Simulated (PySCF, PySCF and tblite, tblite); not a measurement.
# C₅H₁₁NSe: a path driven as rotation about a bond, and NMR exchange

How fast is rotation about a bond in C₅H₁₁NSe (`C[Se]/C=C\N(C)C`), and when do the exchanging lines merge?

Programs: PySCF 2.14.0 with density-fitted response routines of our own, and tblite 0.8.0. All values are computed, except where a source is named. Atoms count from 0 throughout.

## 1. The molecule as given

18 atoms, charge 0, multiplicity 1; geometry from: force field or distance geometry start.

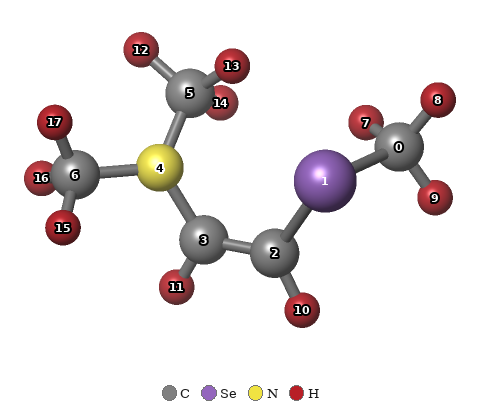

The starting geometry (carbon grey, selenium purple, nitrogen yellow, hydrogen red), atoms numbered.

## 2. GFN2-xTB relaxation, start minimum

Job settings and geometry (Å):

```
{"job": {"xc": "GFN2-xTB", "basis": "xTB", "kind": "relax"}, "charge": 0, "multiplicity": 1}
C      2.924200     0.037800     0.029400
Se     1.717200    -1.403500     0.537300
C      0.658900    -1.165000    -1.028800
C     -0.543000    -0.550900    -1.043700
N     -1.140200     0.003500     0.151100
C     -0.536200     1.178900     0.772700
C     -2.548600    -0.277300     0.396000
H      2.350900     0.988400    -0.086000
H      3.688800     0.175700     0.819500
H      3.412700    -0.213500    -0.922400
H      1.008600    -1.607000    -1.952300
H     -1.122100    -0.574100    -1.951000
H     -1.290100     1.756800     1.364300
H      0.270800     0.866200     1.474600
H     -0.107900     1.862900     0.004700
H     -2.807500    -1.307300     0.075800
H     -3.183700     0.453200    -0.141100
H     -2.761600    -0.218500     1.488200
```

Started as:

```sh
$ OMP_NUM_THREADS=1 python ens_run.py task.json out
```

The driver reads the study from task.json and runs its stages one after another.

Standard output:

```text
step      E/eV     max force
  0    -608.20368    2.190
  1    -608.32363    0.906
  2    -608.36933    0.646
  3    -608.39632    0.387
  4    -608.41010    0.345
  5    -608.42467    0.350
  6    -608.43538    0.294
  7    -608.44365    0.198
  8    -608.44855    0.170
  9    -608.45275    0.170
 10    -608.45809    0.229
 11    -608.46645    0.365
 12    -608.47801    0.438
 13    -608.49181    0.379
 14    -608.50533    0.305
 15    -608.51570    0.287
 16    -608.52331    0.246
 17    -608.52987    0.294
 18    -608.53478    0.223
 19    -608.53902    0.144
 20    -608.54401    0.169
 21    -608.54966    0.217
 22    -608.55522    0.236
 23    -608.55997    0.177
 24    -608.56359    0.164
 25    -608.56693    0.177
 26    -608.57112    0.219
 27    -608.57573    0.238
 28    -608.58005    0.188
 29    -608.58401    0.176
 30    -608.58759    0.153
 31    -608.59055    0.170
 32    -608.59309    0.144
 33    -608.59541    0.115
 34    -608.59809    0.133
 35    -608.60182    0.146
 36    -608.60696    0.200
 37    -608.61251    0.179
 38    -608.61797    0.199
 39    -608.62322    0.181
 40    -608.62815    0.160
 41    -608.63270    0.161
 42    -608.63635    0.124
 43    -608.63916    0.127
 44    -608.64166    0.106
 45    -608.64402    0.142
 46    -608.64634    0.150
 47    -608.64858    0.169
 48    -608.65186    0.149
 49    -608.65993    0.184
 50    -608.66674    0.213
 51    -608.67373    0.278
 52    -608.68094    0.244
 53    -608.69304    0.262
 54    -608.69955    0.398
 55    -608.70578    0.342
 56    -608.71859    0.212
 57    -608.72561    0.229
 58    -608.73483    0.280
 59    -608.74323    0.288
 60    -608.75008    0.183
 61    -608.75577    0.200
 62    -608.76124    0.186
 63    -608.76693    0.175
 64    -608.77172    0.176
 65    -608.77488    0.123
 66    -608.77763    0.110
 67    -608.77943    0.100
 68    -608.78326    0.150
 69    -608.78611    0.125
 70    -608.78847    0.123
 71    -608.79016    0.115
 72    -608.79186    0.108
 73    -608.79368    0.122
 74    -608.79532    0.100
 75    -608.79644    0.076
 76    -608.79715    0.072
 77    -608.79775    0.067
 78    -608.79844    0.059
 79    -608.79886    0.037
 80    -608.79914    0.029
 81    -608.79933    0.036
 82    -608.79953    0.041
 83    -608.79980    0.048
 84    -608.80018    0.056
 85    -608.80073    0.064
 86    -608.80157    0.077
 87    -608.80291    0.104
 88    -608.80480    0.124
 89    -608.80688    0.126
 90    -608.80908    0.114
 91    -608.81106    0.105
 92    -608.81326    0.118
 93    -608.81574    0.134
 94    -608.81755    0.124
 95    -608.81907    0.161
 96    -608.82004    0.110
 97    -608.82109    0.069
 98    -608.82205    0.083
 99    -608.82355    0.102
100    -608.82425    0.053
101    -608.82474    0.053
102    -608.82528    0.051
103    -608.82579    0.051
104    -608.82623    0.046
105    -608.82665    0.044
106    -608.82700    0.040
107    -608.82731    0.037
108    -608.82761    0.040
109    -608.82793    0.043
110    -608.82818    0.040
111    -608.82834    0.037
112    -608.82849    0.028
113    -608.82865    0.026
114    -608.82892    0.035
115    -608.82929    0.043
116    -608.82984    0.052
117    -608.83054    0.067
118    -608.83153    0.072
119    -608.83275    0.065
120    -608.83378    0.070
121    -608.83366    0.203
122    -608.83530    0.080
123    -608.83599    0.064
124    -608.83728    0.057
125    -608.83816    0.075
126    -608.83923    0.084
127    -608.84025    0.072
128    -608.84124    0.083
129    -608.84223    0.086
130    -608.84333    0.078
131    -608.84360    0.108
132    -608.84523    0.085
133    -608.84604    0.091
134    -608.84714    0.088
135    -608.84814    0.081
136    -608.84913    0.054
137    -608.84959    0.040
138    -608.84983    0.038
139    -608.85001    0.057
140    -608.85034    0.039
141    -608.85067    0.036
142    -608.85094    0.033
143    -608.85116    0.045
144    -608.85159    0.053
145    -608.85206    0.051
146    -608.85252    0.036
147    -608.85281    0.031
148    -608.85303    0.035
149    -608.85321    0.037
150    -608.85337    0.034
151    -608.85352    0.037
152    -608.85367    0.034
153    -608.85382    0.036
154    -608.85396    0.035
155    -608.85406    0.039
156    -608.85418    0.031
157    -608.85430    0.028
158    -608.85452    0.033
159    -608.85467    0.038
160    -608.85491    0.034
161    -608.85508    0.031
162    -608.85524    0.028
163    -608.85540    0.027
164    -608.85558    0.037
165    -608.85579    0.038
166    -608.85602    0.037
167    -608.85631    0.050
168    -608.85661    0.053
169    -608.85689    0.042
170    -608.85719    0.047
171    -608.85750    0.039
172    -608.85774    0.038
173    -608.85793    0.032
174    -608.85807    0.027
175    -608.85820    0.027
176    -608.85833    0.032
177    -608.85846    0.027
178    -608.85856    0.023
179    -608.85865    0.024
180    -608.85874    0.023
181    -608.85883    0.018
182    -608.85893    0.018
183    -608.85903    0.018
184    -608.85910    0.022
185    -608.85914    0.019
186    -608.85917    0.015
187    -608.85920    0.012
188    -608.85922    0.009
189    -608.85923    0.008
190    -608.85925    0.006
191    -608.85926    0.007
192    -608.85927    0.008
193    -608.85928    0.012
194    -608.85930    0.016
195    -608.85933    0.019
196    -608.85936    0.019
197    -608.85940    0.018
198    -608.85944    0.016
199    -608.85947    0.015
200    -608.85950    0.012
201    -608.85952    0.010
202    -608.85953    0.007
203    -608.85953    0.007
204    -608.85954    0.007
205    -608.85954    0.005
206    -608.85955    0.002
```

It took 1.2 s on 1 thread of Arm Neoverse V2, shared host.

Gain 0.656 eV; displacement 1.03 Å root mean square.

## 3. Relaxed scan, rotation

Job settings and geometry (Å):

```
{"job": {"xc": "GFN2-xTB", "basis": "xTB", "coordinate": [["t", [2, 3, 4, 5], 0.25], ["t", [2, 3, 4, 6], 0.25], ["t", [11, 3, 4, 5], 0.25], ["t", [11, 3, 4, 6], 0.25]], "kind": "drive"}, "charge": 0, "multiplicity": 1}
C      3.541706     0.054338    -0.635263
Se     2.061021     0.018595     0.631339
C      0.761428    -0.671544    -0.593255
C     -0.576608    -0.653617    -0.574991
N     -1.465009    -0.185380     0.353255
C     -1.001600     0.582120     1.478129
C     -2.806370     0.117154    -0.079796
H      3.293214     0.716648    -1.461493
H      4.415088     0.426549    -0.106585
H      3.729298    -0.954395    -0.997130
H      1.250217    -1.202563    -1.397395
H     -1.067440    -1.138233    -1.412564
H     -1.809312     0.668273     2.204843
H     -0.164329     0.064936     1.951756
H     -0.673600     1.589574     1.193388
H     -3.108490    -0.572605    -0.865854
H     -2.896671     1.142685    -0.462381
H     -3.491304     0.003783     0.762342
```

Standard output:

```text
point  coordinate     E/eV
  0      6.600     -608.83363
  1     21.400     -608.77533
  2     36.600     -608.72924
  3     51.800     -608.70466
  4     66.800     -608.68027
  5     81.900     -608.66871
  6     97.000     -608.65793
  7    112.200     -608.68249
  8    127.300     -608.70433
  9    142.400     -608.74822
 10    157.300     -608.78743
 11    172.200     -608.81584
```

Run time: 4.1 s. Hardware: 1 thread of Arm Neoverse V2, shared host.

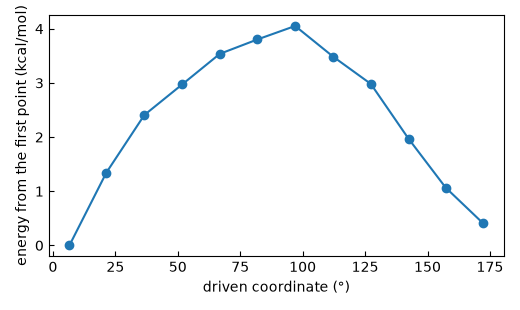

Energy along the scan.

## 4. Nudged elastic band, leg 1

The job, as its differences from that of step 3:

```diff
@@ -1,2 +1,2 @@
-{"job": {"xc": "GFN2-xTB", "basis": "xTB", "coordinate": [["t", [2, 3, 4, 5], 0.25], ["t", [2, 3, 4, 6], 0.25], ["t", [11, 3, 4, 5], 0.25], ["t", [11, 3, 4, 6], 0.25]], "kind": "drive"}, "charge": 0, "multiplicity": 1}
+{"job": {"xc": "GFN2-xTB", "basis": "xTB", "kind": "neb"}, "charge": 0, "multiplicity": 1}
 C      3.541706     0.054338    -0.635263
```

Standard output:

```text
image   E - E0 / eV
  0       0.0000
  1       0.0937
  2       0.1563
  3       0.1927
  4       0.1584
  5       0.0643
  6       0.0000
```

Run time: 1.6 s. Hardware: 1 thread of Arm Neoverse V2, shared host.

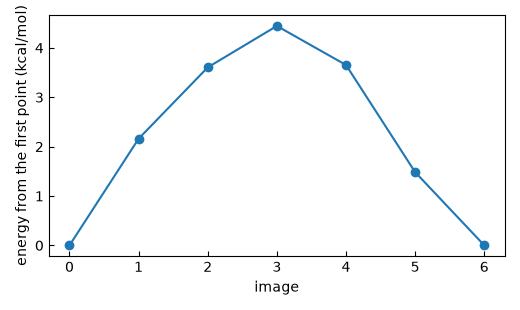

Energy along the band.

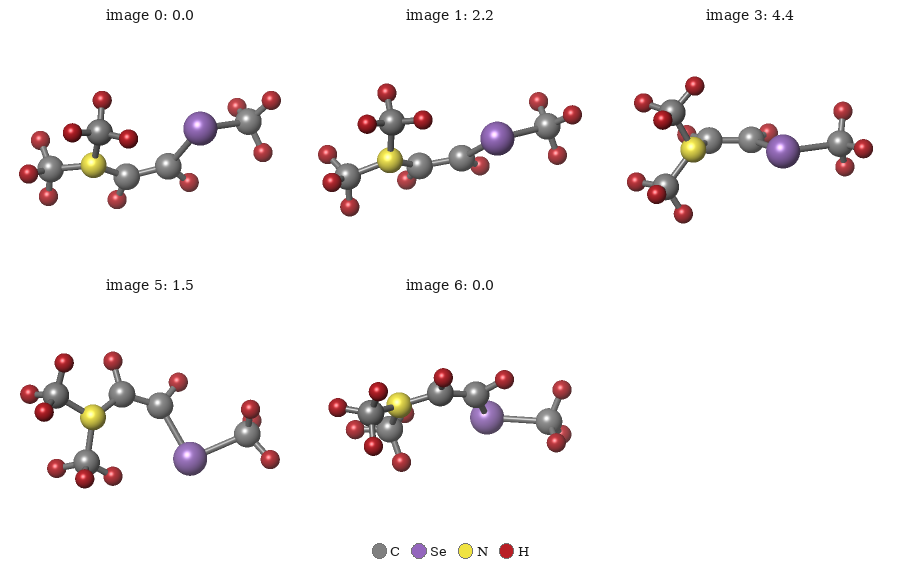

Images along the band, with energies in kcal/mol.

## 5. Saddle search, leg 1

Job settings and geometry (Å):

```
{"job": {"xc": "GFN2-xTB", "basis": "xTB", "kind": "saddle"}, "charge": 0, "multiplicity": 1}
C      3.399087    -0.841260    -0.386838
Se     1.628648    -0.688758     0.444677
C      0.742583     0.078434    -1.040380
C     -0.530704     0.389856    -0.854493
N     -1.066810     0.116185     0.435166
C     -1.387460     1.342083     1.144392
C     -2.208357    -0.775132     0.358534
H      3.748070     0.146844    -0.677222
H      4.074653    -1.265933     0.350186
H      3.340245    -1.496250    -1.252563
H      1.300848     0.236746    -1.949770
H     -1.167813     0.836117    -1.616347
H     -1.718656     1.089869     2.150385
H     -0.486710     1.950828     1.213958
H     -2.176220     1.926744     0.646633
H     -1.906564    -1.687581    -0.154550
H     -3.057278    -0.327331    -0.179287
H     -2.527562    -1.031461     1.367519
```

Standard output:

```text
step      E/eV     max force
  0    -608.66685   0.0282
  1    -608.66732   0.0468
  2    -608.66697   0.0565
  3    -608.66726   0.0122
  4    -608.66728   0.0037
  5    -608.66728   0.0017
lowest wavenumbers (cm-1): -43.9 56.5 79.4 131.7 177.1 217.8
```

Run time: 3.6 s. Hardware: 1 thread of Arm Neoverse V2, shared host.

Point group Cs; 1 imaginary mode, 44i cm⁻¹, carried by C6, C5, N4. Steps downhill from it reached both ends.

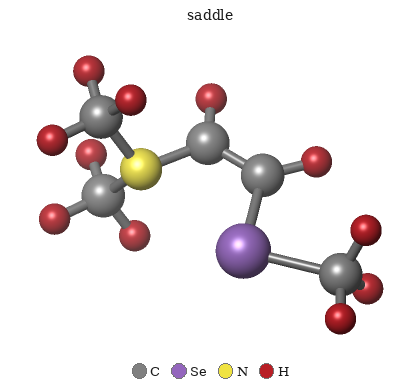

The saddle point.

## 6. Saddle search, other pyramid

Job settings and geometry (Å):

```
{"job": {"xc": "GFN2-xTB", "basis": "xTB", "kind": "saddle"}, "charge": 0, "multiplicity": 1}
C      3.388906    -0.903250    -0.416561
Se     1.647352    -0.674505     0.457743
C      0.763311     0.123655    -1.011589
C     -0.505435     0.450942    -0.822262
N     -1.053310     0.164514     0.460380
C     -1.043099    -1.261055     0.731690
C     -0.375132     0.912978     1.502461
H      3.778530     0.068622    -0.709640
H      4.060590    -1.366491     0.300202
H      3.277477    -1.548069    -1.284899
H      1.318460     0.275588    -1.924175
H     -1.133156     0.916393    -1.580244
H     -1.545778    -1.444678     1.680262
H     -1.590359    -1.772433    -0.058813
H     -0.023886    -1.673293     0.784620
H     -0.438593     1.974852     1.269497
H      0.684398     0.632054     1.602373
H     -0.877226     0.732584     2.451985
```

Standard output:

```text
step      E/eV     max force
  0    -607.02803   4.1319
  1    -607.58297   2.3167
  2    -607.92378   1.1714
  3    -608.11192   0.7555
  4    -608.23640   0.6762
  5    -608.35766   0.4314
  6    -608.44695   0.2410
  7    -608.51207   0.1695
  8    -608.53969   0.2043
  9    -608.54341   0.0857
 10    -608.54461   0.0488
 11    -608.54503   0.0064
 12    -608.54504   0.0000
lowest wavenumbers (cm-1): -79.2 40.5 124.8 135.0 180.2 233.1
```

Wall time 4.1 s (1 thread of Arm Neoverse V2, shared host).

Point group Cs; 1 imaginary mode, 79i cm⁻¹, carried by C6, C5, Se1. Steps downhill from it reached both ends.

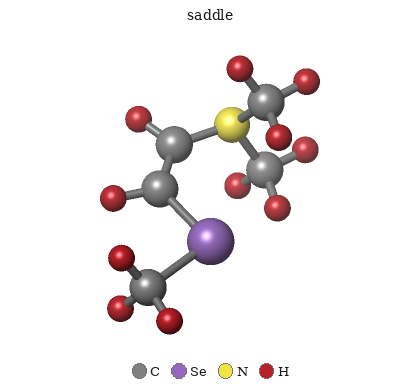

The saddle point.

(Part 1 of 2 ends here.)
